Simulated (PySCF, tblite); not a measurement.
**C6H15BN2: geometry, infrared bands and NMR shifts**

Wanted: the infrared bands and NMR shifts of C6H15BN2 (`C=CCC(C)(C)B(N)N`), by calculation.

Computed with tblite 0.8.0 and PySCF 2.14.0, with density-fitted response routines of our own, on a single molecule in the gas phase. Atoms are numbered from 0 throughout.

## (1) The starting structure

24 atoms, charge 0, multiplicity 1; geometry from: force field or distance geometry start.

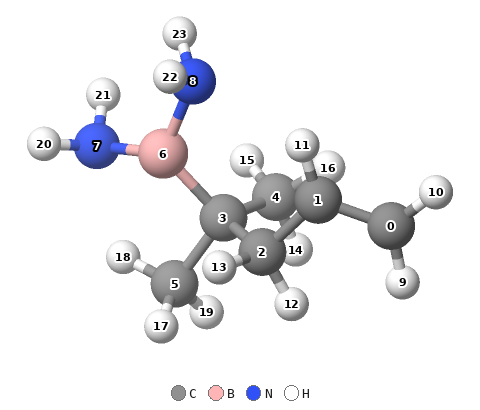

The starting geometry (carbon grey, boron pink, nitrogen blue, hydrogen white), atoms numbered; sticks join atoms by distance.

## (2) Relaxing the molecule with GFN2-xTB

The job: settings as JSON, then the geometry in Å.

```
{"job": {"kind": "relax", "xc": "GFN2-xTB", "basis": "xTB"}, "charge": 0, "multiplicity": 1}
C      3.192600     0.349700    -0.168000
C      1.946800     0.834100     0.066900
C      1.059000    -0.029900     0.877000
C     -0.213600    -0.418300     0.167100
C     -0.017400    -1.207200    -1.087100
C     -0.902400    -1.406600     1.134500
B     -1.248700     0.769900     0.024600
N     -2.707500     0.358600    -0.003000
N     -0.836600     1.958400    -0.817400
H      3.427800    -0.634200     0.245100
H      3.913400     0.907700    -0.745100
H      1.642000     1.796200    -0.298300
H      1.588500    -0.951300     1.138500
H      0.822600     0.523700     1.812700
H      0.282000    -2.256000    -0.845800
H     -0.954300    -1.272500    -1.692300
H      0.819300    -0.750900    -1.691800
H     -0.561500    -1.245400     2.175700
H     -1.987800    -1.259500     0.999800
H     -0.644700    -2.424500     0.835200
H     -3.277500     0.957100     0.668900
H     -3.079100     0.503600    -0.975200
H     -0.760400     2.830100    -0.199400
H     -1.514300     2.087000    -1.615000
```

The run is started by

```console
$ OMP_NUM_THREADS=1 python probes_run.py task.json out
```

This one command runs all jobs of the session in turn.

Output:

```text
step      E/eV     max force
  0    -748.12217    2.936
  1    -748.60258    2.458
  2    -748.78336    1.242
  3    -748.86611    0.740
  4    -748.94750    0.717
  5    -749.00703    0.758
  6    -749.08607    0.843
  7    -749.15768    1.002
  8    -749.23080    0.794
  9    -749.29121    0.678
 10    -749.34816    0.621
 11    -749.41304    0.830
 12    -749.48641    1.132
 13    -749.57052    1.028
 14    -749.66135    0.838
 15    -749.72639    0.558
 16    -749.67799    2.186
 17    -749.80813    0.700
 18    -749.84260    0.579
 19    -749.92277    0.506
 20    -749.94867    0.459
 21    -750.03480    0.633
 22    -750.08423    0.611
 23    -750.11844    0.790
 24    -750.15007    0.608
 25    -750.18439    0.401
 26    -750.22498    0.907
 27    -750.24125    1.263
 28    -750.27467    0.387
 29    -750.30147    0.351
 30    -750.34191    0.755
 31    -750.37250    0.540
 32    -750.39312    0.647
 33    -750.40366    0.702
 34    -750.42204    0.328
 35    -750.44585    0.607
 36    -750.46589    0.493
 37    -750.48438    0.266
 38    -750.49918    0.176
 39    -750.50949    0.252
 40    -750.51593    0.553
 41    -750.52093    0.294
 42    -750.52698    0.161
 43    -750.53033    0.150
 44    -750.53337    0.121
 45    -750.53724    0.102
 46    -750.54094    0.220
 47    -750.54424    0.146
 48    -750.54720    0.150
 49    -750.55037    0.128
 50    -750.55376    0.143
 51    -750.55728    0.227
 52    -750.56004    0.198
 53    -750.56288    0.174
 54    -750.56573    0.096
 55    -750.56858    0.118
 56    -750.57121    0.163
 57    -750.57394    0.161
 58    -750.57716    0.145
 59    -750.58044    0.170
 60    -750.58309    0.197
 61    -750.58519    0.176
 62    -750.58700    0.105
 63    -750.58858    0.110
 64    -750.58996    0.117
 65    -750.59109    0.128
 66    -750.59182    0.084
 67    -750.59250    0.054
 68    -750.59320    0.064
 69    -750.59460    0.098
 70    -750.59560    0.098
 71    -750.59702    0.071
 72    -750.59796    0.063
 73    -750.59871    0.071
 74    -750.59941    0.078
 75    -750.60023    0.085
 76    -750.60108    0.076
 77    -750.60197    0.074
 78    -750.60296    0.090
 79    -750.60411    0.094
 80    -750.60533    0.079
 81    -750.60649    0.071
 82    -750.60751    0.057
 83    -750.60850    0.073
 84    -750.60960    0.087
 85    -750.61087    0.101
 86    -750.61229    0.091
 87    -750.61382    0.114
 88    -750.61531    0.103
 89    -750.61652    0.076
 90    -750.61745    0.062
 91    -750.61839    0.067
 92    -750.61942    0.088
 93    -750.62054    0.125
 94    -750.62158    0.063
 95    -750.62250    0.068
 96    -750.62332    0.083
 97    -750.62443    0.117
 98    -750.62594    0.154
 99    -750.62762    0.126
100    -750.62948    0.099
101    -750.63134    0.097
102    -750.63284    0.077
103    -750.63384    0.090
104    -750.63477    0.106
105    -750.63573    0.056
106    -750.63655    0.058
107    -750.63733    0.100
108    -750.63862    0.129
109    -750.63974    0.132
110    -750.64099    0.109
111    -750.64203    0.082
112    -750.64298    0.084
113    -750.64401    0.090
114    -750.64532    0.096
115    -750.64671    0.117
116    -750.64839    0.129
117    -750.65021    0.104
118    -750.65228    0.105
119    -750.65408    0.109
120    -750.65567    0.141
121    -750.65686    0.165
122    -750.65855    0.093
123    -750.66055    0.176
124    -750.66267    0.122
125    -750.66550    0.112
126    -750.66991    0.155
127    -750.67323    0.155
128    -750.67588    0.104
129    -750.67805    0.118
130    -750.68029    0.135
131    -750.68220    0.113
132    -750.68366    0.114
133    -750.68455    0.170
134    -750.68622    0.083
135    -750.68726    0.082
136    -750.68880    0.095
137    -750.69006    0.111
138    -750.69122    0.081
139    -750.69204    0.062
140    -750.69245    0.036
141    -750.69277    0.055
142    -750.69314    0.043
143    -750.69359    0.066
144    -750.69385    0.070
145    -750.69414    0.036
146    -750.69443    0.032
147    -750.69467    0.039
148    -750.69505    0.036
149    -750.69544    0.046
150    -750.69591    0.057
151    -750.69649    0.065
152    -750.69722    0.061
153    -750.69804    0.058
154    -750.69862    0.045
155    -750.69918    0.043
156    -750.69983    0.051
157    -750.70056    0.048
158    -750.70114    0.049
159    -750.70152    0.036
160    -750.70175    0.034
161    -750.70203    0.030
162    -750.70240    0.030
163    -750.70260    0.027
164    -750.70281    0.032
165    -750.70300    0.030
166    -750.70325    0.025
167    -750.70346    0.029
168    -750.70361    0.026
169    -750.70371    0.027
170    -750.70382    0.018
171    -750.70396    0.023
172    -750.70407    0.022
173    -750.70417    0.019
174    -750.70428    0.020
175    -750.70440    0.019
176    -750.70454    0.028
177    -750.70467    0.028
178    -750.70481    0.035
179    -750.70496    0.024
180    -750.70514    0.020
181    -750.70531    0.023
182    -750.70545    0.026
183    -750.70561    0.025
184    -750.70577    0.030
185    -750.70591    0.032
186    -750.70613    0.033
187    -750.70645    0.037
188    -750.70709    0.050
189    -750.70770    0.060
190    -750.70829    0.090
191    -750.70867    0.072
192    -750.70941    0.057
193    -750.70996    0.084
194    -750.71050    0.071
195    -750.71116    0.060
196    -750.71195    0.047
197    -750.71259    0.073
198    -750.71332    0.054
199    -750.71386    0.077
200    -750.70480    0.400
201    -750.71477    0.060
202    -750.71510    0.049
203    -750.71587    0.060
204    -750.71634    0.052
205    -750.71684    0.042
206    -750.71729    0.045
207    -750.71764    0.065
208    -750.71807    0.049
209    -750.71874    0.060
210    -750.71918    0.082
211    -750.71976    0.068
212    -750.72034    0.092
213    -750.72079    0.053
214    -750.72121    0.036
215    -750.72168    0.030
216    -750.72192    0.036
217    -750.72219    0.034
218    -750.72246    0.028
219    -750.72274    0.030
220    -750.72295    0.029
221    -750.72314    0.029
222    -750.72331    0.033
223    -750.72345    0.023
224    -750.72356    0.018
225    -750.72366    0.022
226    -750.72378    0.020
227    -750.72388    0.017
228    -750.72394    0.015
229    -750.72400    0.017
230    -750.72407    0.020
231    -750.72415    0.022
232    -750.72423    0.021
233    -750.72432    0.017
234    -750.72441    0.018
235    -750.72450    0.022
236    -750.72459    0.021
237    -750.72469    0.021
238    -750.72480    0.025
239    -750.72492    0.025
240    -750.72505    0.021
241    -750.72519    0.024
242    -750.72536    0.029
243    -750.72561    0.038
244    -750.72589    0.037
245    -750.72617    0.036
246    -750.72637    0.035
247    -750.72652    0.043
248    -750.72665    0.052
249    -750.72682    0.040
250    -750.72693    0.030
251    -750.72700    0.016
252    -750.72706    0.014
253    -750.72711    0.013
254    -750.72715    0.012
255    -750.72718    0.014
256    -750.72721    0.013
257    -750.72723    0.013
258    -750.72726    0.014
259    -750.72729    0.013
260    -750.72731    0.014
261    -750.72733    0.015
262    -750.72735    0.014
263    -750.72736    0.012
264    -750.72738    0.009
```

It took 2.2 s on 1 thread of Arm Neoverse V1, shared host.

Step by step: (not every step is listed)

| step | energy from step 0 (eV) | largest force (eV/Å) |
| --- | --- | --- |
| 0 | 0.0000 | 2.9362 |
| 1 | -0.4804 | 2.4583 |
| 2 | -0.6612 | 1.2417 |
| 3 | -0.7439 | 0.7398 |
| 4 | -0.8253 | 0.7172 |
| 5 | -0.8849 | 0.7583 |
| 6 | -0.9639 | 0.8426 |
| 7 | -1.0355 | 1.0024 |
| 8 | -1.1086 | 0.7937 |
| 33 | -2.2815 | 0.7020 |
| 58 | -2.4550 | 0.1448 |
| 83 | -2.4863 | 0.0729 |
| 108 | -2.5164 | 0.1286 |
| 133 | -2.5624 | 0.1697 |
| 158 | -2.5790 | 0.0493 |
| 183 | -2.5834 | 0.0248 |
| 208 | -2.5959 | 0.0494 |
| 233 | -2.6022 | 0.0171 |
| 258 | -2.6051 | 0.0139 |
| 259 | -2.6051 | 0.0127 |
| 260 | -2.6051 | 0.0139 |
| 261 | -2.6052 | 0.0153 |
| 262 | -2.6052 | 0.0139 |
| 263 | -2.6052 | 0.0117 |
| 264 | -2.6052 | 0.0090 |

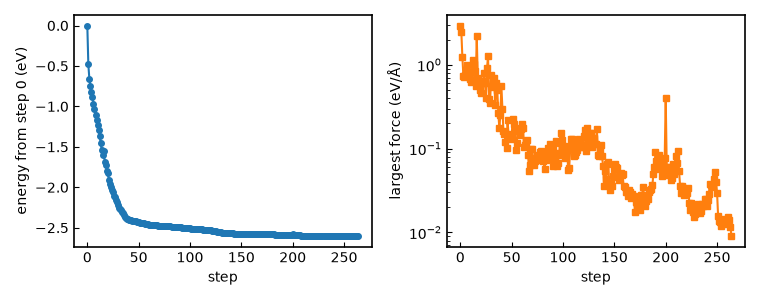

Energy and largest force along the relaxation.

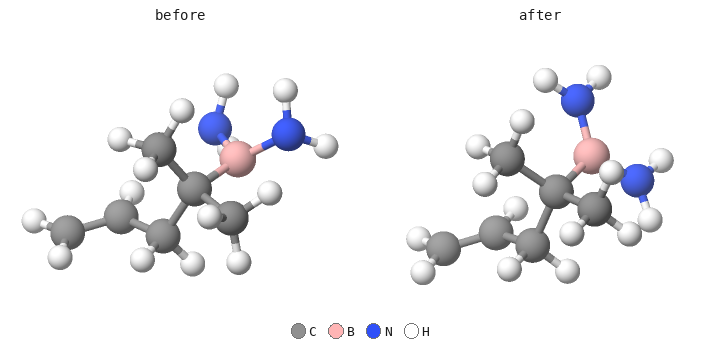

The geometry before (left) and after (right).

Close pairs (by a distance rule), those that changed most:

| bond | before (Å) | after (Å) | change (Å) |
| --- | --- | --- | --- |
| B6–N8 | 1.514 | 1.402 | -0.112 |
| B6–N7 | 1.516 | 1.404 | -0.112 |
| N8–H22 | 1.071 | 1.002 | -0.069 |
| N7–H20 | 1.065 | 1.003 | -0.062 |
| N8–H23 | 1.055 | 1.005 | -0.050 |
| N7–H21 | 1.051 | 1.005 | -0.046 |
| C4–H16 | 1.129 | 1.088 | -0.041 |
| C3–C4 | 1.495 | 1.533 | +0.039 |

The next job starts from the end point, and lists it.

## (3) Vibrational analysis with GFN2-xTB

The job: settings as JSON, then the geometry in Å.

```
{"job": {"kind": "ir", "xc": "GFN2-xTB", "basis": "xTB"}, "charge": 0, "multiplicity": 1}
C      3.020466     0.734554     0.181937
C      1.723728     0.867415     0.390264
C      0.845941    -0.179548     0.991130
C     -0.327387    -0.562396     0.060120
C      0.259700    -1.230526    -1.188716
C     -1.189869    -1.605331     0.787099
B     -1.223321     0.741144    -0.287464
N     -1.814770     1.474353     0.753870
N     -1.431084     1.155217    -1.610251
H      3.546842    -0.169117     0.444740
H      3.616038     1.519095    -0.254388
H      1.216092     1.782199     0.112479
H      1.437733    -1.068938     1.224886
H      0.437343     0.206604     1.929554
H      0.849374    -2.104104    -0.911256
H     -0.533294    -1.559084    -1.857578
H      0.910803    -0.542372    -1.723121
H     -1.606150    -1.198622     1.705927
H     -2.016151    -1.919044     0.152746
H     -0.599787    -2.486050     1.040998
H     -1.717143     1.239939     1.724025
H     -2.391407     2.282714     0.601994
H     -1.036880     0.687825    -2.404299
H     -1.988550     1.953837    -1.857139
```

Output:

```text
mode    cm-1     km/mol
  1      37.1      0.05
  2      63.5      0.23
  3      78.7      0.10
  4     159.1      0.03
  5     205.3      0.25
  6     213.3      0.37
  7     234.2      0.27
  8     274.8      0.62
  9     309.4      0.84
 10     328.8      0.04
 11     367.1      4.92
 12     379.6      0.42
 13     392.6      1.74
 14     426.8      2.65
 15     448.7      0.24
 16     467.3    303.43
 17     472.5     78.78
 18     510.9      1.51
 19     559.0     45.41
 20     624.2      4.31
 21     671.3      0.86
 22     810.4      4.50
 23     881.2     13.55
 24     888.9     38.57
 25     902.9      6.76
 26     910.3      0.95
 27     960.9      0.13
 28     969.1      6.18
 29     983.7      1.69
 30    1021.9      2.01
 31    1027.1      9.40
 32    1092.6      5.04
 33    1159.7      3.33
 34    1183.3     40.34
 35    1200.3     30.88
 36    1227.8     54.00
 37    1274.5      2.90
 38    1297.4     51.59
 39    1322.1     17.30
 40    1376.8    216.43
 41    1402.6     10.48
 42    1417.5      1.47
 43    1422.2      4.30
 44    1476.9      1.13
 45    1503.4      5.42
 46    1504.8      2.50
 47    1514.7     10.96
 48    1516.9     11.84
 49    1541.8    168.50
 50    1545.7     45.54
 51    1718.9     16.63
 52    2937.2     51.89
 53    2955.2     42.12
 54    2992.7     15.31
 55    2999.1    105.98
 56    3018.9      9.97
 57    3025.1     96.80
 58    3030.5     23.50
 59    3031.6     56.05
 60    3055.0     41.08
 61    3091.5     31.44
 62    3114.5     70.85
 63    3509.8      1.93
 64    3512.5      8.78
 65    3558.2      2.12
 66    3569.7      2.17
```

Wall time 1 s (1 thread of Arm Neoverse V1, shared host).

Which atoms move in the most intense modes:

| cm⁻¹ | km/mol | atoms |
| --- | --- | --- |
| 467 | 303.4 | H21 49 %, H22 27 % |
| 472 | 78.8 | H23 59 %, H20 21 %, H21 15 % |
| 1377 | 216.4 | B6 59 % |
| 1542 | 168.5 | H23 23 %, H22 23 %, H21 11 %, N8 11 % |
| 2999 | 106.0 | H14 70 %, H19 17 % |
| 3025 | 96.8 | H17 36 %, H15 29 %, H18 25 % |
| 3032 | 56.0 | H18 47 %, H17 44 % |
| 3114 | 70.8 | H10 61 %, H9 27 % |

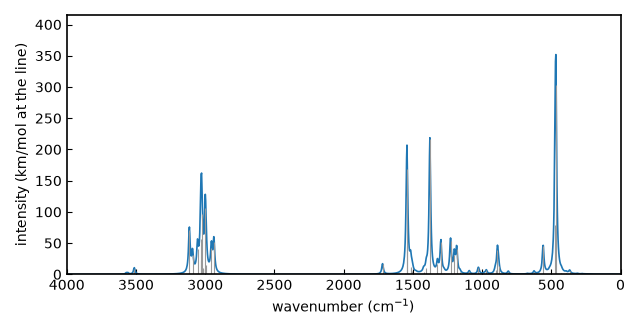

The infrared spectrum from these modes, unscaled. Lines are broadened to a width of 14 cm⁻¹ (Lorentzian).

(Part 1 of 2 ends here.)
